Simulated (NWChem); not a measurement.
# SiH$_{3}$Br: single-point calculation

The run: single-point calculation of SiH$_{3}$Br, SMILES [SiH3]Br. Method and program: SVWN5/def2-SVP, RKS (NWChem 7.3.0).

The geometry comes from this level: PBE0-D4/def2-TZVP.

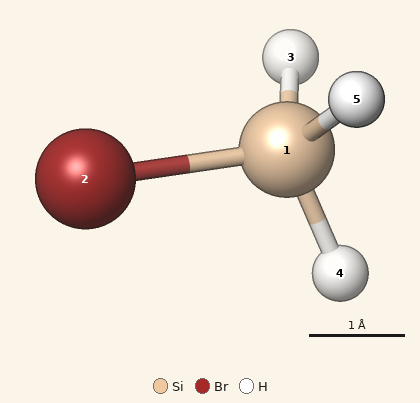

Fig. 1: The structure as given in the input (ball-and-stick view, seen at a tilt; atoms are numbered from 1 in the order of the input). Bond lengths as drawn: Br–Si 2.22 Å and H–Si 1.48 Å.

### Input file
```
start brh3si
memory stack 880 mb heap 220 mb global 1100 mb

geometry units angstroms noautosym nocenter noautoz
  Si      -0.147420       0.056100      -0.043220
  Br       1.853020      -0.705130       0.543250
  H       -1.064550      -0.105170       1.107850
  H       -0.625550      -0.731350      -1.202270
  H       -0.015510       1.485560      -0.405610
end

basis "ao basis" spherical bse
  * library def2-SVP
end

dft
  xc slater vwn_5
  grid fine
  convergence energy 1e-10
  iterations 100
  mulliken
  print low
end

task dft energy
```

Run as:
```bash
nwchem brh3si.nw > brh3si.out
```

### Log
```
Northwest Computational Chemistry Package (NWChem) 7.3.0
             --------------------------------------------------------

           Job information
           ---------------

    nwchem branch   = 7.3.0
    use scalapack   = T
    input           = brh3si.nw
    prefix          = brh3si.
    data base       = ./brh3si.db
    status          = startup
    nproc           =        1

           Memory information
           ------------------

    heap     =     28835840 doubles =      220.0 Mbytes
    stack    =    115343357 doubles =      880.0 Mbytes
    global   =    144179200 doubles =     1100.0 Mbytes (distinct from heap & stack)
    total    =    288358397 doubles =     2200.0 Mbytes
    verify   = yes
    hardfail = no

           Directory information
           ---------------------

  0 permanent = .
  0 scratch   = .

                                NWChem Input Module
                                -------------------

 Scaling coordinates for geometry "geometry" by  1.889725989
 (inverse scale =  0.529177249)

                             Geometry "geometry" -> ""
                             -------------------------

 Output coordinates in angstroms (scale by  1.889725989 to convert to a.u.)

  No.       Tag          Charge          X              Y              Z
 ---- ---------------- ---------- -------------- -------------- --------------
    1 Si                  14.0000    -0.14742000     0.05610000    -0.04322000
    2 Br                  35.0000     1.85302000    -0.70513000     0.54325000
    3 H                    1.0000    -1.06455000    -0.10517000     1.10785000
    4 H                    1.0000    -0.62555000    -0.73135000    -1.20227000
    5 H                    1.0000    -0.01551000     1.48556000    -0.40561000

      Atomic Mass
      -----------

      Si                27.976930
      Br                79.916500
      H                  1.007825

 Effective nuclear repulsion energy (a.u.)     150.8302450605

            Nuclear Dipole moment (a.u.)
            ----------------------------
        X                 Y               Z
 ---------------- ---------------- ----------------
   115.4361985809   -43.9268884744    33.8424224281

            XYZ format geometry
            -------------------
     5
 geometry
 Si                   -0.14742000     0.05610000    -0.04322000
 Br                    1.85302000    -0.70513000     0.54325000
 H                    -1.06455000    -0.10517000     1.10785000
 H                    -0.62555000    -0.73135000    -1.20227000
 H                    -0.01551000     1.48556000    -0.40561000

 ==============================================================================
                                internuclear distances
 ------------------------------------------------------------------------------
       center one      |      center two      | atomic units |  angstroms
 ------------------------------------------------------------------------------
    2 Br               |   1 Si               |     4.19382  |     2.21927
    3 H                |   1 Si               |     2.79788  |     1.48057
    4 H                |   1 Si               |     2.79787  |     1.48057
    5 H                |   1 Si               |     2.79787  |     1.48057
 ------------------------------------------------------------------------------
                         number of included internuclear distances:          4
 ==============================================================================

 ==============================================================================
                                 internuclear angles
 ------------------------------------------------------------------------------
        center 1       |       center 2       |       center 3       |  degrees
 ------------------------------------------------------------------------------
    2 Br               |   1 Si               |   3 H                |   108.39
    2 Br               |   1 Si               |   4 H                |   108.39
    2 Br               |   1 Si               |   5 H                |   108.39
    3 H                |   1 Si               |   4 H                |   110.53
    3 H                |   1 Si               |   5 H                |   110.53
    4 H                |   1 Si               |   5 H                |   110.53
 ------------------------------------------------------------------------------
                            number of included internuclear angles:          6
 ==============================================================================

 Summary of "ao basis" -> "" (spherical)
 ------------------------------------------------------------------------------
       Tag                 Description            Shells   Functions and Types
 ---------------- ------------------------------  ------  ---------------------
 *                          def2-SVP                  on all atoms

                                 NWChem DFT Module
                                 -----------------

                      Basis "ao basis" -> "ao basis" (spherical)
                      -----
  [basis functions not shown]

 Summary of "ao basis" -> "ao basis" (spherical)
 ------------------------------------------------------------------------------
       Tag                 Description            Shells   Functions and Types
 ---------------- ------------------------------  ------  ---------------------
 Si                         def2-SVP                 8       18   4s3p1d
 Br                         def2-SVP                12       32   5s4p3d
 H                          def2-SVP                 3        5   2s1p

  Caching 1-el integrals
   Time after variat. SCF:      0.7

     ---------------------------------------------
      Total Density - Mulliken Population Analysis
     ---------------------------------------------

    Atom       Charge   Shell Charges
 -----------   ------   -------------------------------------------------------
    1 Si  14    13.36   2.00  1.99  0.98  0.26  5.94  1.04  1.02  0.14
    2 Br  35    35.41   2.00  2.00  2.00  1.36  0.59  6.00  5.99  2.39  3.08  8.23  1.73  0.06
    3 H    1     1.07   0.70  0.36  0.01
    4 H    1     1.07   0.70  0.36  0.01
    5 H    1     1.07   0.70  0.36  0.01
   Time prior to 1st pass:      0.7

           Memory utilization after 1st SCF pass:
           Heap Space remaining (MW):        0.00                  54
          Stack Space remaining (MW):      115.34           115342852

   convergence    iter        energy       DeltaE   RMS-Dens  Diis-err    time
 ---------------- ----- ----------------- --------- --------- ---------  ------
 d= 0,ls=0.0,diis     1  -2860.2949179898 -3.01D+03  1.47D-02  5.27D-01     1.6
 d= 0,ls=0.0,diis     2  -2860.2810429238  1.39D-02  1.18D-02  4.04D-01     2.4
 d= 0,ls=0.0,diis     3  -2860.3238489251 -4.28D-02  4.58D-03  6.17D-02     3.2
 d= 0,ls=0.0,diis     4  -2860.3335276581 -9.68D-03  9.83D-04  1.53D-03     4.0
 d= 0,ls=0.0,diis     5  -2860.3337954556 -2.68D-04  1.97D-04  1.50D-04     4.8
  Resetting Diis
 d= 0,ls=0.0,diis     6  -2860.3338151623 -1.97D-05  3.02D-05  4.50D-06     5.6
 d= 0,ls=0.0,diis     7  -2860.3338157748 -6.12D-07  7.43D-06  5.00D-08     6.4
 d= 0,ls=0.0,diis     8  -2860.3338157750 -2.31D-10  4.19D-06  5.11D-08     7.2
 d= 0,ls=0.0,diis     9  -2860.3338157842 -9.16D-09  1.01D-06  4.32D-09     8.0
 d= 0,ls=0.0,diis    10  -2860.3338157848 -6.38D-10  8.05D-08  5.51D-11     8.8
 d= 0,ls=0.0,diis    11  -2860.3338157848 -1.23D-11  2.22D-08  1.52D-12     9.6

         Total DFT energy =    -2860.333815784807
      One electron energy =    -4285.101485396843
           Coulomb energy =     1382.495292074328
    Exchange-Corr. energy =     -108.557867522825
 Nuclear repulsion energy =      150.830245060533

 Numeric. integr. density =       52.000000409329

     Total iterative time =      8.9s

     ---------------------------------------------
      Total Density - Mulliken Population Analysis
     ---------------------------------------------

    Atom       Charge   Shell Charges
 -----------   ------   -------------------------------------------------------
    1 Si  14    13.78   2.00  1.98  1.11  0.20  5.92  1.34  1.04  0.19
    2 Br  35    35.20   2.00  2.00  1.99  1.48  0.47  6.00  5.97  2.40  2.86  8.17  1.76  0.09
    3 H    1     1.01   0.70  0.30  0.01
    4 H    1     1.01   0.70  0.30  0.01
    5 H    1     1.01   0.70  0.30  0.01

     -------------------------------------------
      Total Density - Lowdin Population Analysis
     -------------------------------------------

    Atom       Charge   Shell Charges
 -----------   ------   -------------------------------------------------------
    1 Si  14    13.74   2.00  1.93  0.72  0.37  5.81  1.33  1.30  0.29
    2 Br  35    35.08   2.00  2.00  1.96  1.15  0.72  5.99  5.81  2.48  2.93  7.82  2.05  0.16
    3 H    1     1.06   0.62  0.42  0.03
    4 H    1     1.06   0.62  0.42  0.03
    5 H    1     1.06   0.62  0.42  0.03

 Task  times  cpu:        9.6s     wall:        9.6s
 Total times  cpu:        9.6s     wall:        9.6s
```

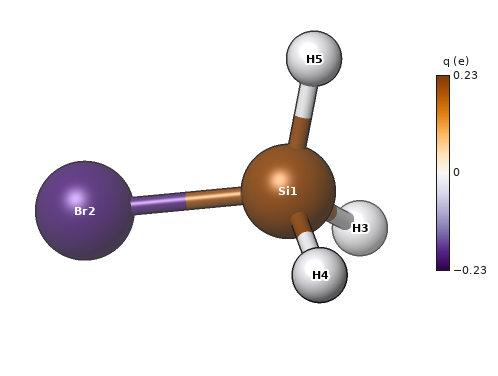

Fig. 2: Mulliken charges, as the colour of each atom (ball-and-stick view, seen at a tilt; atoms are numbered from 1 in the order of the input). By element: Si +0.22, Br −0.20 and H −0.01 e.

### Key numbers

```tsv
quantity	value
outcome	converged
total energy	−2860.333816 hartree
hardware	1 thread of Intel Xeon @ 2.50GHz (Skylake/Cascade Lake), 128 GiB of memory available, shared host
wall time	11 s
peak memory	0.12 GiB
```
